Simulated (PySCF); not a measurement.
# Excited-state calculation, with input and output: C4H10Ge2

C4H10Ge2, SMILES CC#[C][GeH2][CH2][GeH3], computed with TDDFT CAM-B3LYP/def2-SVPD, vertical, gas phase, core orbitals frozen in the response (PySCF 2.14.0).

The geometry comes from this level: PBE0-D3(BJ)/def2-SVP. It belongs to a series of runs on one base structure; here: H on Ge replaced by propynyl.

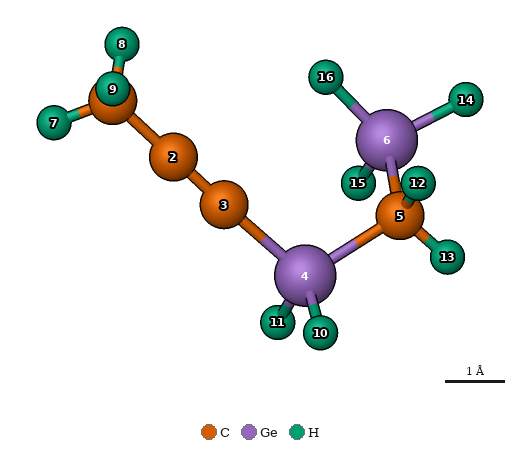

**Figure 1.** The input geometry (ball-and-stick view, seen at a tilt; atoms are numbered from 1 in the order of the input). Sticks mark near contacts. Bond lengths as drawn: C–C 1.22 to 1.45 Å, C–Ge 1.90 to 1.96 Å, C–H 1.10 Å and Ge–H 1.54 Å.

Input:
```
{"job": {"kind": "uv", "xc": "CAM-B3LYP", "basis": "def2-SVPD", "ip": true, "dynamic": true}, "charge": 0, "multiplicity": 1}
C      3.423975     1.497807    -0.263028
C      2.326972     0.547163    -0.236266
C      1.410392    -0.255305    -0.212148
Ge    -0.064075    -1.448544    -0.156504
C     -1.715204    -0.425997    -0.362895
Ge    -1.995442     0.929842     1.021661
H      4.264982     1.147274     0.355135
H      3.105238     2.478249     0.124018
H      3.795883     1.644376    -1.289011
H      0.082741    -2.480860    -1.291218
H     -0.052250    -2.177942     1.200404
H     -1.693142     0.072803    -1.344342
H     -2.566296    -1.125183    -0.361798
H     -3.358539     1.622330     0.817666
H     -1.980877     0.267635     2.413648
H     -0.881837     1.989964     0.960600
```

The first line tells a small driver script what to run in PySCF; the rest is the geometry in Å.

Run on 1 CPU thread, shared host.

Run as:
```bash
OMP_NUM_THREADS=1 python <driver script> task.json out
```

Output:
```
coarse grid: 60272 points
cycle   1  E = -4311.8306924361  dE = -8.546e-01  |g| = 6.434e-01  |ddm| = 6.949e+00
cycle   2  E = -4311.8393057367  dE = -8.613e-03  |g| = 6.437e-01  |ddm| = 2.147e+00
cycle   3  E = -4311.8939179127  dE = -5.461e-02  |g| = 6.093e-02  |ddm| = 9.487e-01
cycle   4  E = -4311.8942490142  dE = -3.311e-04  |g| = 5.365e-02  |ddm| = 1.850e-01
cycle   5  E = -4311.8949323414  dE = -6.833e-04  |g| = 7.012e-03  |ddm| = 9.609e-02
cycle   6  E = -4311.8949445280  dE = -1.219e-05  |g| = 2.034e-03  |ddm| = 2.005e-02
cycle   7  E = -4311.8949456115  dE = -1.083e-06  |g| = 5.035e-04  |ddm| = 6.235e-03
final grid: 124632 points
cycle   8  E = -4311.8948975374  dE = -3.219e-08  |g| = 5.399e-04  |ddm| = 6.321e-03
cycle   9  E = -4311.8948975160  dE =  2.138e-08  |g| = 6.124e-04  |ddm| = 1.539e-03
cycle  10  E = -4311.8948976154  dE = -9.944e-08  |g| = 4.621e-05  |ddm| = 7.452e-04
cycle  11  E = -4311.8948976159  dE = -4.302e-10  |g| = 1.609e-05  |ddm| = 9.782e-05
```

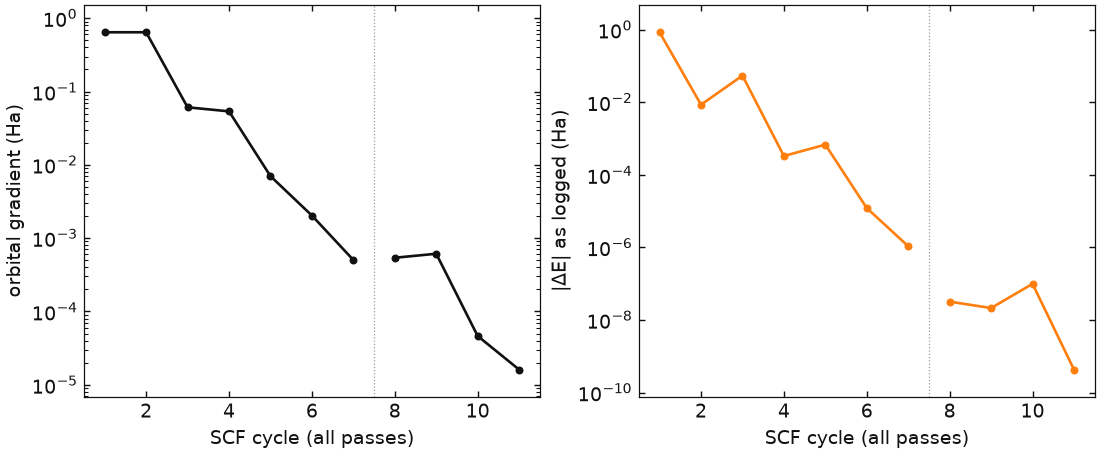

**Figure 2.** Convergence of the self-consistent field: orbital gradient and size of the energy change against the SCF cycle. The dotted line marks the change from a coarse to the final integration grid. The first 7 cycles use a coarse grid, the final grid takes over at cycle 8, and the field converges after 11 cycles in all.

```
converged SCF energy = -4311.8948976159

Static polarisability (au): isotropic 110.264, principal 88.793 109.543 132.456

Singlet excitations
state   eV       nm        f      main configurations
  1   6.0198    206.0   0.00005   H->L+2 0.15, H-1->L+1 0.13, H-1->L 0.13
  2   6.2502    198.4   0.00400   H-1->L+2 0.23, H->L 0.15, H->L+1 0.14
  3   6.2537    198.3   0.00182   H->L+2 0.28, H->L+3 0.14, H-1->L+1 0.12
  4   7.0387    176.1   0.00650   H->L 0.41, H->L+1 0.26
  5   7.0530    175.8   0.00353   H-1->L 0.39, H-1->L+1 0.27, H-1->L+2 0.11
  6   7.5347    164.6   0.18813   H->L+1 0.26, H-2->L 0.24, H->L 0.18
  7   7.8251    158.4   0.03035   H-1->L+4 0.48, H-1->L+1 0.11, H-1->L 0.10
  8   7.8754    157.4   0.04651   H->L+4 0.50, H->L+3 0.27
  9   7.9567    155.8   0.10961   H-1->L+3 0.23, H-1->L+5 0.14, H-1->L+4 0.14
 10   8.0187    154.6   0.12400   H->L+3 0.21, H->L+2 0.15, H->L+1 0.13

Triplet excitations (Tamm-Dancoff, eV): 5.0061 5.4578 5.4582 6.0485
Vertical ionisation energy (delta-SCF) = 9.5431 eV
```

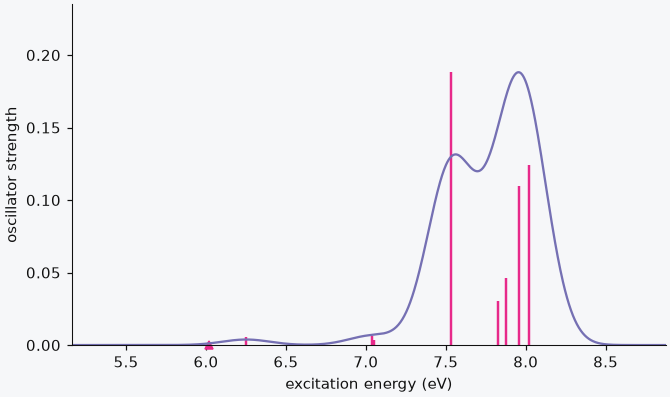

**Figure 3.** Computed excitations as sticks (degenerate states added up, dark ones marked on the axis), with a Gaussian envelope of 0.35 eV full width at half maximum, scaled to the tallest. Of the 10 states the lowest lies at 6.02 eV (f = 0.000); the strongest line is at 7.53 eV, or 165 nm (f = 0.188).

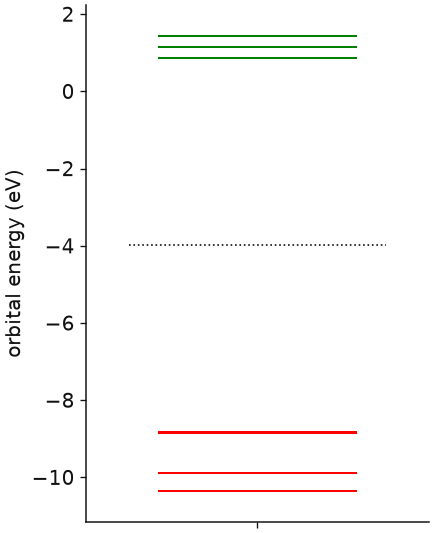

**Figure 4.** Orbital energies near the frontier; the dotted line parts filled from empty levels, and levels within 0.02 eV of each other stand side by side. Highest filled −8.82 eV, lowest empty 0.86 eV, 9.68 eV apart.

Summary:

| quantity | value |
| --- | --- |
| outcome | converged |
| total energy | −4311.894898 hartree |
| HOMO | −8.82 eV |
| LUMO | 0.86 eV |
| dipole moment | 0.95 D |
| mean polarisability | 110.26 a.u. |
| vertical ionisation energy | 9.54 eV |
| lowest singlet excitation | 6.02 eV |
| wall time | 6.4 min |
| peak memory | 1.1 GiB |

Notes:

Spin–orbit coupling is left out, which matters for the heavy atoms.

Hardware: one thread of Arm Neoverse V1. The machine was shared with other jobs.
